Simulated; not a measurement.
# Which site? a vacancy of O in a frame of glassy nearly rigid 77ZrO2-23SiO2 (mol %) from 1800 K (90 atoms), part 3 of 3

Aim: make a vacancy of O at several sites of a frame of glassy nearly rigid 77ZrO2-23SiO2 (mol %) from 1800 K (90 atoms), relax each, and compare their energies.

Kohn-Sham DFT, PBE, PAW (set soft_1), plane waves.

The cell: 23 Zr, 7 Si and 60 O. The starting topology of bonds comes from the classical model. The Brillouin zone is sampled at Γ only, in a cell whose shortest periodic width is 11 Å.

So far. Step 8 (Vacancy of O, site O44): The relaxation converged after 38 steps, 1.71 eV below its start, with a largest force component of 0.033 eV/Å.

### 9. Vacancy of O, site O89

The site has 3 bonded neighbours (Zr3) at 2.14 Å on average. 

The input, input.yaml:

```yaml
crystal:
  lattice:
    - [10.716, 0.0, 0.0]
    - [0.0, 10.716, 0.0]
    - [0.0, 0.0, 10.716]
  atoms:
    [... atom lines 1 to 85 left out ...]
    - { symbol: O, position: [0.98344, 0.46378, 0.0307] }
    - { symbol: O, position: [0.24962, 0.10892, 0.5914] }
    - { symbol: O, position: [0.59758, 0.61737, 0.78374] }
    - { symbol: O, position: [0.125, 0.14201, 0.86248] }
magnetization:
  spin_polarized: true
kpoints:
  mp_grid: { grid: [1, 1, 1] }
hamiltonian:
  xc: pbe
  pseudopotentials: { kind: paw, paw: { folder: soft_1 } }
scf:
  occupations: { method: fermi_dirac, width: 0.025 }
  lower_state_search: "off"
output:
  forces: true
  eigenvalues: true
relax:
  f_tol: 0.05
  max_steps: 90
```

Run with:

```
$ dft run input.yaml --threads 4 --pin off --max-ram 8192MiB --backend cpu --events-out ev --progress --plain --runs-dir out
```

Numbers of over 12 decimals in the logs are rounded to 6 here.

The log of the run:

```text
[...]
Crystal: 89 atoms, lattice volume = 1230.547 Å³
Basis set: ecut = 420 eV, 23871 PW (Γ), exchange–correlation on 144×144×144 points (8 copies of the dense FFT grid, shifted against one another)
Bands: 419, of which v1, the nominal top of the filled ones, is band 329 counted from 1 (328 counted from 0)
Symmetry: 1 space group operations
[...]
k-points: 1
[...]
Starting moments: Σ|m| = 1.8 μB on 3 of 89 sites
[...]
SCF iter   1: F=—  HF=-134314.299907 eV  |F-HF|=—  |Δ(HF+E_count)|=         —  Δρ=3.42e-2 (↑3.20e-2 ↓3.42e-2)  dr2=1.14e2  dr2_m=3.22e-1  M=0.001 μB ∫|m|=0.470 μB  β_m=0.30  ethr=3.10e-3  ⟨swp⟩=6.0  Hψ=2913  notcnv=0  defer=124
[...]
SCF iter   3: F=—  HF=-134288.028236 eV  |F-HF|=—  |Δ(HF+E_count)|=    1.19e1  Δρ=1.08e-2 (↑1.07e-2 ↓1.08e-2)  dr2=6.70e0  dr2_m=9.14e-2  M=0.000 μB ∫|m|=0.205 μB  β_m=0.30  ethr=3.10e-3  ⟨swp⟩=3.0  Hψ=1478  notcnv=0  defer=160
[...]
SCF iter   7: F=—  HF=-134287.065900 eV  |F-HF|=—  |Δ(HF+E_count)|=   3.60e-2  Δρ=1.07e-3 (↑9.27e-4 ↓1.07e-3)  dr2=2.14e-2  dr2_m=6.69e-3  M=0.000 μB ∫|m|=0.071 μB  β_m=0.30  ethr=9.99e-6  ⟨swp⟩=2.0  Hψ=1311  notcnv=0  defer=163
[...]
SCF iter   9: F=—  HF=-134287.093081 eV  |F-HF|=—  |Δ(HF+E_count)|=   1.74e-2  Δρ=1.76e-4 (↑1.54e-4 ↓1.76e-4)  dr2=2.08e-3  dr2_m=2.19e-5  M=-0.000 μB ∫|m|=0.011 μB  β_m=0.71  ethr=2.05e-6  ⟨swp⟩=2.0  Hψ=1301  notcnv=0  defer=163
[...]
SCF iter  12: F=-134287.095366 eV  HF=-134287.095382 eV  |F-HF|=1.60e-5  |Δ(HF+E_count)|=   2.05e-5  Δρ=2.62e-5 (↑2.62e-5 ↓2.51e-5)  dr2=2.95e-5  dr2_m=5.00e-7  M=-0.000 μB ∫|m|=0.002 μB  β_m=0.73  ethr=9.50e-9  ⟨swp⟩=14.0  Hψ=4320  notcnv=0
SCF iter  13: F=-134287.095383 eV  HF=-134287.095382 eV  |F-HF|=1.00e-6  |Δ(HF+E_count)|=   1.52e-7  Δρ=6.33e-6 (↑5.84e-6 ↓6.33e-6)  dr2=2.04e-6  dr2_m=1.24e-7  M=-0.000 μB ∫|m|=0.001 μB  ethr=4.48e-9  ⟨swp⟩=2.0  Hψ=2409  notcnv=0
[...]
SCF 1 converged in 13 iterations: F = -134287.095383 eV  dr2 = 2.04e-6
[...]
relax step   1: F+E_penalty+E_count = -134287.09538312 eV  Δ(F+E_penalty+E_count) = +0.000e0 eV  max|allowed force component| = 5.751e-1 eV/Å  Δτ_max = 0.0000 Å  (13 SCF iters, dr2 threshold 6.25e-5 eV, accepted)
[... from here on, the SCF cycles and remarks between the steps are left out ...]
relax step   2: F+E_penalty+E_count = -134287.15777331 eV  Δ(F+E_penalty+E_count) = -6.239e-2 eV  max|allowed force component| = 2.971e-1 eV/Å  Δτ_max = 0.0789 Å  (6 SCF iters, dr2 threshold 2.07e-5 eV, accepted)
relax step   3: F+E_penalty+E_count = -134287.18531918 eV  Δ(F+E_penalty+E_count) = -2.755e-2 eV  max|allowed force component| = 2.586e-1 eV/Å  Δτ_max = 0.0280 Å  (6 SCF iters, dr2 threshold 5.52e-6 eV, accepted)
relax step   4: F+E_penalty+E_count = -134287.17033818 eV  Δ(F+E_penalty+E_count) = +1.498e-2 eV  max|allowed force component| = 4.078e-1 eV/Å  Δτ_max = 0.2000 Å  (7 SCF iters, dr2 threshold 1.78e-5 eV, rejected (line search))
relax step   5: F+E_penalty+E_count = -134287.22462196 eV  Δ(F+E_penalty+E_count) = -3.930e-2 eV  max|allowed force component| = 1.071e-1 eV/Å  Δτ_max = 0.0975 Å  (10 SCF iters, accepted)
relax step   6: F+E_penalty+E_count = -134287.24495132 eV  Δ(F+E_penalty+E_count) = -2.033e-2 eV  max|allowed force component| = 1.693e-1 eV/Å  Δτ_max = 0.1000 Å  (11 SCF iters, accepted)
relax step   7: F+E_penalty+E_count = -134287.26053231 eV  Δ(F+E_penalty+E_count) = -1.558e-2 eV  max|allowed force component| = 2.299e-1 eV/Å  Δτ_max = 0.0661 Å  (7 SCF iters, dr2 threshold 4.92e-6 eV, accepted)
relax step   8: F+E_penalty+E_count = -134287.29799863 eV  Δ(F+E_penalty+E_count) = -3.747e-2 eV  max|allowed force component| = 4.404e-1 eV/Å  Δτ_max = 0.1653 Å  (7 SCF iters, dr2 threshold 5.29e-5 eV, accepted)
relax step   9: F+E_penalty+E_count = -134287.38166785 eV  Δ(F+E_penalty+E_count) = -8.367e-2 eV  max|allowed force component| = 8.228e-1 eV/Å  Δτ_max = 0.1959 Å  (6 SCF iters, dr2 threshold 1.00e-4 eV, accepted)
relax step  10: F+E_penalty+E_count = -134287.41267945 eV  Δ(F+E_penalty+E_count) = -3.101e-2 eV  max|allowed force component| = 1.156e0 eV/Å  Δτ_max = 0.1748 Å  (6 SCF iters, dr2 threshold 1.00e-4 eV, accepted)
relax step  11: F+E_penalty+E_count = -134287.64091112 eV  Δ(F+E_penalty+E_count) = -2.282e-1 eV  max|allowed force component| = 6.801e-1 eV/Å  Δτ_max = 0.2000 Å  (7 SCF iters, dr2 threshold 1.00e-4 eV, accepted)
relax step  12: F+E_penalty+E_count = -134287.69895788 eV  Δ(F+E_penalty+E_count) = -5.805e-2 eV  max|allowed force component| = 7.472e-1 eV/Å  Δτ_max = 0.1064 Å  (6 SCF iters, dr2 threshold 1.00e-4 eV, accepted)
relax step  13: F+E_penalty+E_count = -134287.81457786 eV  Δ(F+E_penalty+E_count) = -1.156e-1 eV  max|allowed force component| = 2.434e-1 eV/Å  Δτ_max = 0.2000 Å  (7 SCF iters, dr2 threshold 1.00e-4 eV, accepted)
relax step  14: F+E_penalty+E_count = -134287.72109190 eV  Δ(F+E_penalty+E_count) = +9.349e-2 eV  max|allowed force component| = 4.783e-1 eV/Å  Δτ_max = 0.2000 Å  (9 SCF iters, dr2 threshold 6.29e-6 eV, rejected (line search))
relax step  15: F+E_penalty+E_count = -134287.88132020 eV  Δ(F+E_penalty+E_count) = -6.674e-2 eV  max|allowed force component| = 1.404e-1 eV/Å  Δτ_max = 0.0627 Å  (11 SCF iters, accepted)
relax step  16: F+E_penalty+E_count = -134287.89194596 eV  Δ(F+E_penalty+E_count) = -1.063e-2 eV  max|allowed force component| = 1.504e-1 eV/Å  Δτ_max = 0.0943 Å  (10 SCF iters, accepted)
relax step  17: F+E_penalty+E_count = -134287.89217467 eV  Δ(F+E_penalty+E_count) = -2.287e-4 eV  max|allowed force component| = 1.331e-1 eV/Å  Δτ_max = 0.0505 Å  (7 SCF iters, dr2 threshold 7.52e-6 eV, accepted)
relax step  18: F+E_penalty+E_count = -134287.90184479 eV  Δ(F+E_penalty+E_count) = -9.670e-3 eV  max|allowed force component| = 5.162e-2 eV/Å  Δτ_max = 0.0347 Å  (6 SCF iters, dr2 threshold 1.39e-5 eV, accepted)
relax step  19: F+E_penalty+E_count = -134287.90248316 eV  Δ(F+E_penalty+E_count) = -6.384e-4 eV  max|allowed force component| = 4.839e-2 eV/Å  Δτ_max = 0.0074 Å  (7 SCF iters, accepted)
SCF converged after 7 iterations
Magnetization: 0.0000 μB (329.0000 up, 329.0000 down)
Absolute magnetization: 0.0000 μB (∫|ρ↑−ρ↓|, with the PAW one-centre terms)
[...]
Per-site moments (μB) at R_I (Å): [(8.554406839733376e-10, 0.833448), (2.627394092091743e-9, 0.814907), (-2.04957459918823e-9, 0.811131), (-1.624784211655538e-8, 0.849501), (2.3049954582826513e-9, 0.808084), [...]
Free energy (F): -134287.902483 eV
[...]
Internal energy: -134287.902483 eV  (E = F + TS)
E sigma→0 (E₀):  -134287.902483 eV
Entropy (-TS):   -0.000000 eV (-0.000 meV/atom)
Fermi energy:    9.977029 eV
[...]
Σ components = -134287.902483   (vs F -134287.902483, Δ=0.00e0)
--- Forces (eV/Å), atoms counted from 1 ---
  atom   1  Zr     0.01509244     0.00809808    -0.00245672
  atom   2  Zr    -0.00961331    -0.00230548    -0.01361815
  atom   3  Zr     0.01175427     0.01692812     0.00954712
  atom   4  Zr    -0.02985147    -0.01489679     0.00392997
[...]
atom  89  O     -0.00044444    -0.00307124    -0.00022531
  max |Σ_I F_I| component: 1.21e-4 eV/Å
--- Band table (eV) ---
[...]
--- Relaxed structure (19 steps of the walk, 17 accepted, 0 SCFs on fresh bases) ---
  F+E_penalty+E_count = -134287.90248316 eV   max|allowed force component| = 4.839e-2 eV/Å
  atoms:
    - { symbol: Zr, position: [0.185454, 0.827771, 0.317576] }
    - { symbol: Zr, position: [1.017018, 0.337385, 0.429957] }
    - { symbol: Zr, position: [0.328358, 0.647576, 0.614307] }
    - { symbol: Zr, position: [0.477661, 0.794435, 0.387882] }
[...]
- { symbol: O, position: [0.133079, 0.145893, 0.861427] }
```

The job ended after 5.7 min (4 threads of Intel Xeon Platinum 8375C at 2.90GHz (Ice Lake), shared host; peak memory 2.9 GiB; 22 min of CPU time).

The relaxation converged after 19 steps, 0.807 eV below its start, with a largest force component of 0.048 eV/Å.

### 10. Vacancy of O, site O59

The site has 2 bonded neighbours (ZrSi) at 1.84 Å on average. 

Input and log are left out; they have the form of those shown for this kind of step.

The job ended after 2.9 min (4 threads of Intel Xeon Platinum 8375C at 2.90GHz (Ice Lake), shared host; peak memory 2.9 GiB; 11 min of CPU time).

The relaxation converged after 9 steps, 0.463 eV below its start, with a largest force component of 0.046 eV/Å.

### 11. The sites compared

All these cells hold the same atoms, so their energies can be compared with no chemical potential.

```tsv
site	neighbours	mean distance (Å)	atoms within 6 Å	energy over the best site (eV)	before relaxation (eV)	gain on relaxing (eV)
O83	Si2	1.61	65	0.00	0.20	1.51
O44	ZrSi2	1.90	65	0.03	0.43	1.71
O87	Zr2Si	2.11	65	0.58	0.07	0.80
O59	ZrSi	1.84	65	0.84	0.00	0.46
O89	Zr3	2.14	70	0.99	0.50	0.81
O58	Zr4	2.27	64	1.30	0.16	0.17
```

Neighbours are those of the relaxed host within 2.88 Å (O-Zr), 2.08 Å (O-Si); other pairs aren't counted.

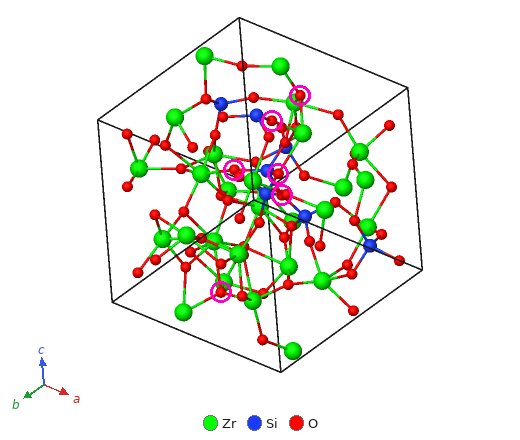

The relaxed cell with the tried sites ringed. Some periodic images of atoms are drawn too.

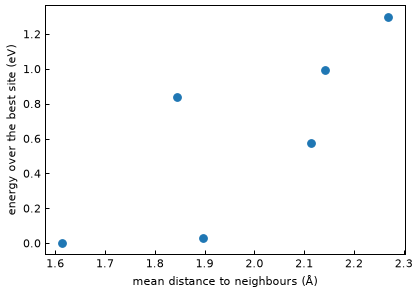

Site energy against the site's surroundings.

### 12. What came out

The cheapest site is O83 (2 neighbours, Si2); the dearest, O58 (4 neighbours, Zr4), costs 1.3 eV more. By coordination the energies over the best site are 0.00 to 0.84 eV with 2 neighbours, 0.03 to 0.99 eV with 3 neighbours and 1.30 eV with 4 neighbours. Relaxation changes the order: the best site before relaxing was O59.

**Limits.** Defects are neutral and interact with their images. The reference ran with fermi-dirac smearing of 0.155 eV, but 6 of the 6 defect cells with fermi-dirac smearing of 0.025 eV, spin polarised. In a disordered cell the relaxation can also rearrange atoms far from the site. In the spin-polarised runs the search for a state of lower energy was switched off. Only 6 of the 60 O sites were tried; unless symmetry makes the others alike to these, a cheaper one may exist.

The DFT runs together took 33 min of wall time.

[Logs are printed without paths, hosts, clocks, repeated set-up lines and the standing remarks that a program may print on its own settings, such as how far it seeks lower states.]

[Hosts, paths, dates, database ids (printed as entryN), source tags and the programs' standing remarks are cut or masked in the printed files.]
